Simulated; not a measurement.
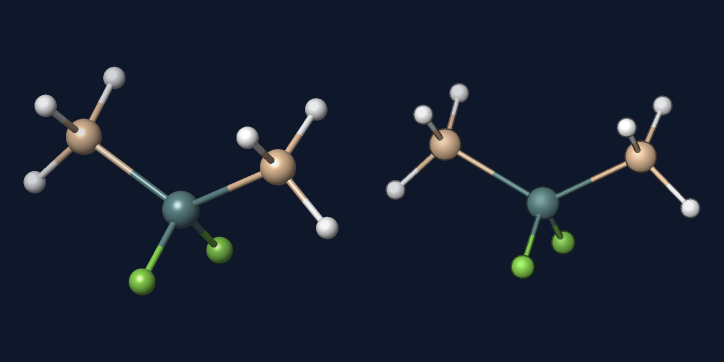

Two views of one molecule. Colours: fluorine green, germanium teal, silicon light orange, hydrogen white.

What does the picture show?

The molecule is F2GeH6Si2. As SMILES it reads `[F][Ge]([F])([SiH3])[SiH3]`. Among its groups: Si–H bond. This geometry has C2v symmetry. Coordination, clear cases only: 2 Si tetrahedral.

More results for the same structure follow; atom numbers are the same in all pictures, views and colours differ. The geometry was computed by an optimisation with PBE0-D4/def2-TZVP.

**Geometry**

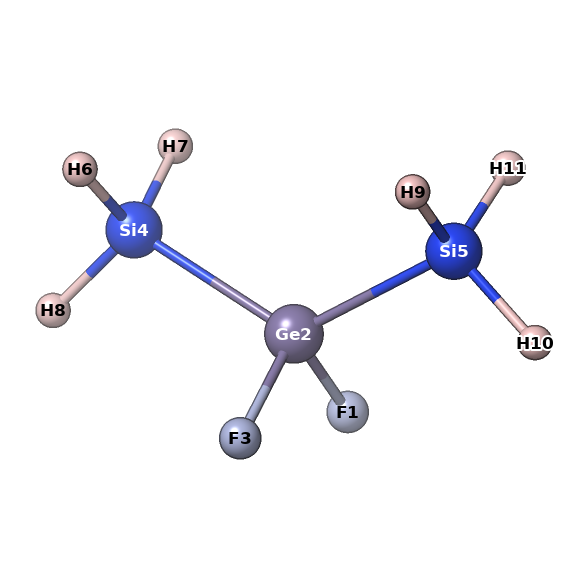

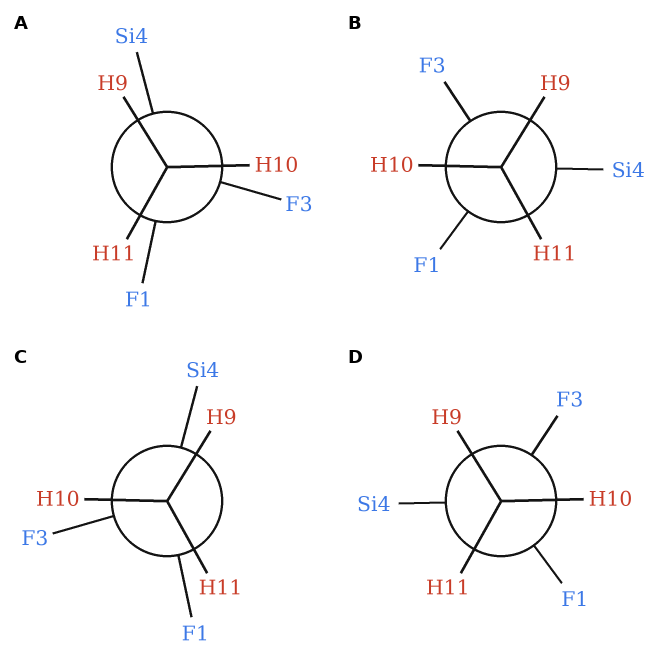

Depth is shown by fading: the farther an atom, the more it takes the colour of the background. Bonds that would overlap in a projection are set slightly apart.

Question: Which Newman projection shows the view along Si5–Ge2, with Si5 in front?

Answer: B. The torsion angle H9–Si5–Ge2–Si4 is 60°, synclinal (gauche).

**Vibrations**

Harmonic vibrations computed with RKS PBE0-D4/def2-TZVP at a stationary point of the same level.

Question: List the wavenumbers.

Answer: 27 modes: 70, 76, 77, 108, 124, 179, 228, 317, 375, 485, 491, 521, 523, 681, 688, 838, 873, 928, 931, 932, 935, 2227, 2230, 2244, 2246, 2255, 2255 cm⁻¹.

**Levels of theory compared**

Program: an electronic-structure code.

Tabulate dipole (D) at these levels: B3LYP-D4/def2-TZVPP; PBE-D4/def2-TZVPP; PBE0-D4/def2-TZVP; r2SCAN-D4/def2-TZVPP; ωB97M-V/def2-TZVPP.

```tsv
level	dipole (D)
B3LYP-D4/def2-TZVPP	3.06
PBE-D4/def2-TZVPP	2.83
PBE0-D4/def2-TZVP	3.05
r2SCAN-D4/def2-TZVPP	2.96
ωB97M-V/def2-TZVPP	3.08
```

**Charges**

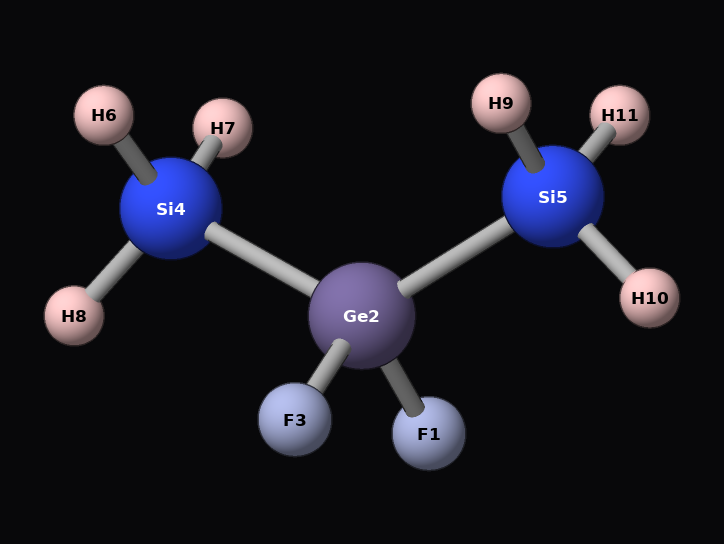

The questions are on Mulliken charges. Properties computed with RKS B3LYP-D4/def2-TZVPP.

Give the Mulliken charges atom by atom.

```tsv
atom	value (e)
F1	−0.39
Ge2	0.80
F3	−0.39
Si4	0.09
Si5	0.09
H6	−0.04
H7	−0.04
H8	−0.03
H9	−0.04
H10	−0.03
H11	−0.04
```

Mulliken values depend strongly on the basis set and can even reverse the polarity of a bond.

Wall-clock times with 11 atoms in the input: PBE-D4/def2-TZVPP single point, 3.3 s; r2SCAN-D4/def2-TZVPP single point, 7 s; B3LYP-D4/def2-TZVPP single point, 7.5 s; wB97M-V/def2-TZVPP single point, 18 s; PBE0-D4/def2-TZVP relaxation, 43 s; PBE0-D4/def2-TZVP vibrational analysis, 3.8 min. They ran on 4 threads of Arm Neoverse V1. Launch command: `dft run in.yaml --threads 4 --pin off --events-out ev --progress --plain --max-ram 11315MiB`. The times give a sense of scale, and aren't a controlled comparison. The hosts were shared, so the times are rough. The program was a development build.
